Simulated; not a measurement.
## Molecular dynamics, with input and output: C₂H₈FNOSSi (part 2 of 2)

C₂H₈FNOSSi; RKS CAM-B3LYP/STO-3G. The run did not end well. One setting was made poor on purpose. It belongs to a series of runs on one base structure; here: an input spoilt on purpose.

Geometry of the input (Å):
```
C  0.0758  -1.8420  0.2011
C  0.2666  -0.3025  0.3861
N  1.5801  0.2005  -0.1160
F  0.2025  -0.0383  1.7984
Si -1.0542  0.8358  -0.4629
O  -0.0208  1.7379  -1.5079
S  -1.8288  1.8639  1.1830
H  0.0518  -2.0974  -0.8662
H  -0.8643  -2.1762  0.6592
H  0.9050  -2.3855  0.6742
H  1.3122  0.8735  -0.9061
H  2.1106  -0.5977  -0.5406
H  -1.9679  0.1194  -1.3183
H  0.1145  2.6377  -1.0589
H  -0.9050  1.1203  1.9039
```

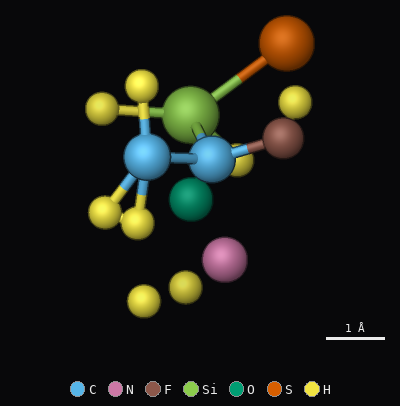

The geometry at step 7 of the log (ball-and-stick view, seen at a tilt).

## Trajectory as extended XYZ, continued
```
15
Properties=species:S:1:pos:R:3:forces:R:3 step=1 time_fs=0.2 energy=-26840.51157 temperature=99047.0
C     0.0649   -1.8410    0.2016   -6.2438   3.4561  -2.7360
C     0.2447   -0.3155    0.4084    0.8987   0.9707  -1.6813
N     1.5978    0.2022   -0.1203    0.8342  -0.2170  -3.4197
F     0.1976   -0.0312    1.8010    0.1173   0.0105   0.4978
Si   -1.0531    0.8187   -0.4495    0.1926  -0.1536  -1.1495
O    -0.0107    1.7605   -1.5201   -1.4054  -5.6623  -2.4939
S    -1.8315    1.8693    1.1809    0.7099  -0.5535   0.1646
H     0.1401   -2.0703   -0.8660   -1.1127   0.2550  -0.3726
H    -0.9107   -2.1610    0.6598    1.3431  -0.3062  -0.4735
H     0.8838   -2.2581    0.4927    6.0731  -3.9501   3.8281
H     1.3512    0.9602   -1.0551   -0.2336  -2.4714   3.1485
H     2.1191   -0.6709   -0.6329   -1.5396   2.1505   1.3952
H    -1.8973    0.0385   -1.3233   -0.1351   0.1497   0.0841
H     0.0611    2.4955   -0.9679    1.1344   5.7992   3.2927
H    -0.8551    1.0916    1.8671   -0.6333   0.5225  -0.0844
15
Properties=species:S:1:pos:R:3:forces:R:3 step=2 time_fs=0.5 energy=-26836.32944 temperature=96659.4
C     0.0536   -1.8399    0.2020  -15.3722   6.4246  -3.8256
C     0.2227   -0.3285    0.4306    1.5101   1.7310  -3.1405
N     1.6156    0.2038   -0.1248    1.3855  -1.1049  -4.7079
F     0.1928   -0.0241    1.8036    0.2321   0.0044   1.0497
Si   -1.0521    0.8017   -0.4362   -0.0136  -0.6865  -2.2359
O    -0.0006    1.7828   -1.5324   -1.7733  -8.9437  -6.3140
S    -1.8342    1.8747    1.1788    1.3411  -1.0388   0.2124
H     0.2278   -2.0430   -0.8660   -2.5761   0.6158  -0.9877
H    -0.9563   -2.1460    0.6601    2.5499  -0.6638  -0.8113
H     0.8664   -2.1331    0.3136   15.5921  -7.5291   6.1529
H     1.3901    1.0455   -1.2022   -0.8852  -3.1199   4.2868
H     2.1266   -0.7429   -0.7245   -2.2188   3.4028   2.3735
H    -1.8268   -0.0423   -1.3282   -0.2244   0.3724   0.2463
H     0.0083    2.3569   -0.8750    1.6687   9.5177   7.7283
H    -0.8055    1.0631    1.8303   -1.2159   1.0180  -0.0270
15
Properties=species:S:1:pos:R:3:forces:R:3 step=3 time_fs=0.8 energy=-26831.60654 temperature=93908.0
C     0.0416   -1.8384    0.2022  -20.7243   6.0407  -1.1876
C     0.2009   -0.3413    0.4527    1.9268   2.3665  -4.4435
N     1.6334    0.2054   -0.1295    1.4486  -2.0107  -4.9543
F     0.1879   -0.0170    1.8063    0.3412  -0.0199   1.6724
Si   -1.0511    0.7847   -0.4229   -0.6270  -1.5334  -3.1041
O     0.0094    1.8048   -1.5450   -1.3046  -7.5913  -7.2875
S    -1.8369    1.8801    1.1767    1.8537  -1.4546   0.1862
H     0.3140   -2.0153   -0.8666   -4.4225   0.9082  -2.2640
H    -1.0004   -2.1313    0.6598    3.4982  -1.0248  -1.0809
H     0.8582   -2.0126    0.1381   22.0968  -7.7627   5.3732
H     1.4284    1.1289   -1.3468   -1.5693  -2.9591   4.5161
H     2.1328   -0.8128   -0.8146   -2.3923   4.0294   2.9774
H    -1.7564   -0.1229   -1.3330   -0.2807   0.6710   0.4533
H    -0.0434    2.2239   -0.7775    1.8938   8.8526   8.9891
H    -0.7567    1.0353    1.7935   -1.7383   1.4880   0.1542
15
Properties=species:S:1:pos:R:3:forces:R:3 step=4 time_fs=1.0 energy=-26827.47452 temperature=91402.3
C     0.0285   -1.8367    0.2023  -17.0349   3.3932   2.0801
C     0.1791   -0.3540    0.4745    2.2979   2.7941  -5.6227
N     1.6513    0.2069   -0.1344    1.0948  -2.7431  -4.7152
F     0.1830   -0.0099    1.8090    0.4561  -0.0492   2.3762
Si   -1.0501    0.7676   -0.4096   -1.5656  -2.5570  -3.6261
O     0.0194    1.8265   -1.5578   -0.9244  -4.3978  -4.0080
S    -1.8395    1.8854    1.1747    2.2070  -1.7962   0.1377
H     0.3975   -1.9871   -0.8685   -6.3627   0.7818  -4.4373
H    -1.0424   -2.1173    0.6590    4.1003  -1.3372  -1.4082
H     0.8633   -1.8967   -0.0341   20.0591  -5.3558   4.9005
H     1.4658    1.2106   -1.4886   -2.2208  -2.4744   4.3864
H     2.1375   -0.8803   -0.9029   -2.3063   4.2425   3.2985
H    -1.6861   -0.2031   -1.3375   -0.3067   1.0448   0.6574
H    -0.0940    2.0962   -0.6746    2.7027   6.5151   5.5485
H    -0.7089    1.0083    1.7568   -2.1966   1.9391   0.4321
15
Properties=species:S:1:pos:R:3:forces:R:3 step=5 time_fs=1.2 energy=-26823.25148 temperature=88869.2
C     0.0146   -1.8347    0.2025  -10.0874   1.7076   3.6413
C     0.1575   -0.3666    0.4960    2.8728   2.6468  -6.6913
N     1.6692    0.2082   -0.1395    0.4902  -3.2642  -4.2167
F     0.1782   -0.0028    1.8118    0.5967  -0.0463   3.1812
Si   -1.0491    0.7505   -0.3965   -2.7198  -3.6902  -3.8073
O     0.0293    1.8480   -1.5707   -0.7096  -2.4664  -0.0291
S    -1.8422    1.8907    1.1726    2.3812  -2.0451   0.1049
H     0.4772   -1.9584   -0.8731   -7.9534  -0.3539  -7.1989
H    -1.0819   -2.1040    0.6573    4.3262  -1.5279  -1.9383
H     0.8804   -1.7841   -0.2035   14.6013  -2.6941   6.8330
H     1.5018    1.2907   -1.6279   -2.8318  -1.8965   4.1198
H     2.1409   -0.9452   -0.9893   -2.1217   4.1798   3.4336
H    -1.6161   -0.2826   -1.3416   -0.3009   1.4845   0.8196
H    -0.1430    1.9724   -0.5683    4.0410   5.5956   0.9737
H    -0.6624    0.9825    1.7203   -2.5847   2.3704   0.7746
15
Properties=species:S:1:pos:R:3:forces:R:3 step=6 time_fs=1.5 energy=-26818.53209 temperature=86097.5
C     0.0001   -1.8327    0.2029   -6.0738   1.1236   5.1866
C     0.1360   -0.3791    0.5172    3.8469   1.6157  -7.6513
N     1.6872    0.2095   -0.1448   -0.2261  -3.6152  -3.5434
F     0.1734    0.0042    1.8147    0.7556   0.0454   4.1269
Si   -1.0482    0.7333   -0.3834   -4.1212  -5.1069  -3.8462
O     0.0393    1.8695   -1.5837   -0.2085  -1.8350   1.9138
S    -1.8447    1.8960    1.1705    2.3931  -2.1795   0.0888
H     0.5522   -1.9299   -0.8820   -9.2795  -3.5663  -9.9340
H    -1.1189   -2.0917    0.6544    4.1652  -1.5434  -2.6642
H     0.9062   -1.6730   -0.3687   11.8090   1.4080   8.7643
H     1.5362    1.3698   -1.7646   -3.4192  -1.3247   3.8010
H     2.1430   -1.0077   -1.0736   -1.9327   3.9243   3.4648
H    -1.5462   -0.3613   -1.3452   -0.2761   1.9616   0.9371
H    -0.1896    1.8520   -0.4615    5.4585   6.3248  -1.8002
H    -0.6174    0.9582    1.6843   -2.8910   2.7677   1.1558
15
Properties=species:S:1:pos:R:3:forces:R:3 step=7 time_fs=1.8 energy=-26813.97345 temperature=83431.9
C    -0.0146   -1.8306    0.2036   -4.5786   0.4561   6.7367
C     0.1147   -0.3914    0.5380    5.0267   0.1910  -8.4710
N     1.7051    0.2106   -0.1502   -0.9764  -3.8695  -2.7470
F     0.1685    0.0113    1.8177    0.9015   0.1759   5.1586
Si   -1.0474    0.7159   -0.3704   -5.9966  -7.1171  -4.1499
O     0.0492    1.8908   -1.5966    0.6949  -1.6285   1.8471
S    -1.8473    1.9012    1.1684    2.2899  -2.2137   0.0703
H     0.6216   -1.9036   -0.8969  -10.9322  -9.4704 -10.8178
H    -1.1533   -2.0803    0.6500    3.6768  -1.3383  -3.3417
H     0.9391   -1.5612   -0.5287   12.0199   8.2902   8.6559
H     1.5685    1.4480   -1.8991   -4.0437  -0.7830   3.4873
H     2.1439   -1.0678   -1.1558   -1.7580   3.5783   3.3922
H    -1.4765   -0.4388   -1.3482   -0.2723   2.4304   1.0410
H    -0.2329    1.7353   -0.3557    7.0924   8.1392  -2.4225
H    -0.5742    0.9355    1.6490   -3.1444   3.1596   1.5608
15
Properties=species:S:1:pos:R:3:forces:R:3 step=8 time_fs=2.0 energy=-26810.52027 temperature=81387.3
C    -0.0296   -1.8285    0.2046   -3.5213  -1.0060   6.9841
C     0.0936   -0.4038    0.5584    6.0088  -0.6997  -8.9742
N     1.7230    0.2115   -0.1558   -1.6254  -3.9473  -1.8391
F     0.1638    0.0184    1.8209    1.0393   0.0965   6.0145
Si   -1.0467    0.6985   -0.3575   -8.5799  -9.7559  -5.2502
O     0.0591    1.9121   -1.6094    1.8739  -1.4474   0.7582
S    -1.8497    1.9064    1.1664    2.0862  -2.2451   0.0856
H     0.6844   -1.8829   -0.9182  -11.0708 -13.6731  -6.5694
H    -1.1856   -2.0697    0.6435    3.1085  -0.8960  -3.5648
H     0.9791   -1.4443   -0.6835   11.4336  13.4473   4.3654
H     1.5983    1.5258   -2.0315   -4.7612  -0.2641   3.2015
H     2.1438   -1.1257   -1.2360   -1.5622   3.1975   3.1307
H    -1.4069   -0.5149   -1.3507   -0.3389   2.8625   1.1450
H    -0.2720    1.6235   -0.2515    9.3747  10.6393  -1.4397
H    -0.5329    0.9146    1.6146   -3.4654   3.6917   1.9523
15
Properties=species:S:1:pos:R:3:forces:R:3 step=9 time_fs=2.2 energy=-26808.32377 temperature=80022.6
C    -0.0448   -1.8265    0.2059   -2.8456  -1.9548   5.1998
C     0.0728   -0.4162    0.5783    6.9194  -1.4988  -8.9327
N     1.7409    0.2122   -0.1614   -2.2128  -3.5598  -0.7673
F     0.1590    0.0255    1.8243    1.2224  -0.0725   6.6329
Si   -1.0461    0.6808   -0.3447  -11.7457 -12.5186  -7.5513
O     0.0691    1.9334   -1.6222    3.0494  -1.2743  -0.5367
S    -1.8522    1.9116    1.1643    1.7689  -2.3446   0.1590
H     0.7407   -1.8705   -0.9434   -8.7926 -11.1337  -0.2717
H    -1.2160   -2.0596    0.6350    3.0197  -0.6458  -3.0836
H     1.0260   -1.3194   -0.8357    8.5890  11.1850  -0.6914
H     1.6254    1.6034   -2.1620   -5.4328   0.1672   2.9495
H     2.1428   -1.1818   -1.3143   -1.4670   2.6817   2.6067
H    -1.3376   -0.5892   -1.3524   -0.4867   3.2767   1.2256
H    -0.3054    1.5181   -0.1480   12.2738  13.2869   0.7427
H    -0.4936    0.8960    1.5814   -3.8594   4.4053   2.3183
15
Properties=species:S:1:pos:R:3:forces:R:3 step=10 time_fs=2.5 energy=-26806.45056 temperature=78888.9
C    -0.0601   -1.8246    0.2075   -2.3411  -1.5209   2.8348
C     0.0524   -0.4287    0.5978    7.9300  -2.9982  -8.7837
N     1.7586    0.2128   -0.1671   -2.9483  -2.8856   0.1458
F     0.1543    0.0326    1.8279    1.5135  -0.1585   7.2225
Si   -1.0459    0.6629   -0.3321  -14.8204 -14.3455 -10.9567
O     0.0792    1.9546   -1.6350    3.6611  -1.1809  -1.3604
S    -1.8546    1.9167    1.1622    1.3849  -2.4196   0.2445
H     0.7916   -1.8646   -0.9688   -6.8768  -6.3415   3.2276
H    -1.2446   -2.0499    0.6245    3.3683  -0.7822  -2.6135
H     1.0781   -1.1879   -0.9883    6.1381   5.8544  -2.2431
H     1.6492    1.6811   -2.2908   -5.6903   0.3383   2.8338
H     2.1408   -1.2362   -1.3911   -1.6198   2.2045   1.9065
H    -1.2685   -0.6616   -1.3535   -0.6820   3.6382   1.2742
H    -0.3316    1.4206   -0.0441   15.2054  15.3995   3.6174
H    -0.4567    0.8800    1.5496   -4.2225   5.1977   2.6503
15
Properties=species:S:1:pos:R:3:forces:R:3 step=11 time_fs=2.8 energy=-26804.50552 temperature=77751.7
C    -0.0755   -1.8227    0.2093   -1.6924  -1.0408   1.2408
C     0.0324   -0.4413    0.6169    8.3720  -4.5945  -8.6766
N     1.7762    0.2133   -0.1727   -3.5746  -2.3978   0.5427
F     0.1497    0.0397    1.8317    1.8886  -0.3135   7.7989
Si   -1.0459    0.6446   -0.3197  -16.6829 -14.4821 -14.7287
O     0.0895    1.9758   -1.6479    3.4877  -1.1283  -1.5446
S    -1.8570    1.9217    1.1602    1.0409  -2.3840   0.2720
H     0.8385   -1.8626   -0.9923   -6.0973  -3.3345   4.4341
H    -1.2711   -2.0407    0.6125    3.6898  -0.9199  -2.3437
H     1.1338   -1.0528   -1.1423    5.0616   2.3671  -1.8046
H     1.6696    1.7590   -2.4178   -5.4874   0.1868   2.9184
H     2.1380   -1.2894   -1.4667   -1.8993   1.9917   1.2917
H    -1.1999   -0.7318   -1.3537   -0.8955   3.8903   1.2816
H    -0.3486    1.3323    0.0619   17.2238  16.1907   6.4078
H    -0.4223    0.8672    1.5194   -4.4350   5.9688   2.9101
15
Properties=species:S:1:pos:R:3:forces:R:3 step=12 time_fs=3.0 energy=-26802.80553 temperature=76750.3
C    -0.0910   -1.8209    0.2111   -1.2491  -0.7288   0.3612
C     0.0128   -0.4541    0.6355    8.5077  -6.0534  -8.4851
N     1.7937    0.2137   -0.1784   -4.1822  -2.0693   0.5615
F     0.1451    0.0468    1.8358    2.2019  -0.4909   8.3186
Si   -1.0463    0.6260   -0.3077  -16.5412 -12.5559 -17.6552
O     0.0998    1.9969   -1.6608    3.0834  -1.1081  -1.4258
S    -1.8593    1.9268    1.1581    0.6692  -2.2259   0.2053
H     0.8817   -1.8626   -1.0132   -5.4881  -2.0320   4.6591
H    -1.2955   -2.0321    0.5992    3.8830  -1.0196  -2.1192
H     1.1926   -0.9163   -1.2973    4.8202   0.8832  -0.8652
H     1.6867    1.8371   -2.5431   -5.1229  -0.0587   3.0397
H     2.1339   -1.3413   -1.5415   -2.4113   1.7996   0.7566
H    -1.1317   -0.7996   -1.3532   -1.0864   4.0118   1.2485
H    -0.3553    1.2538    0.1718   17.2587  15.0470   8.3211
H    -0.3905    0.8579    1.4909   -4.3430   6.6011   3.0790
```

Cost: the CAM-B3LYP/STO-3G dynamics run behind this (15 atoms in its input) was stopped at its time limit after 90 s of wall time on one thread of Arm Neoverse V1, with a peak memory of 0.17 GiB. Command: `dft run input.yaml --threads 1 --pin off --max-ram 2048MiB --backend cpu --events-out ev --progress --plain --runs-dir out`. The host was shared, and the program was a development build.
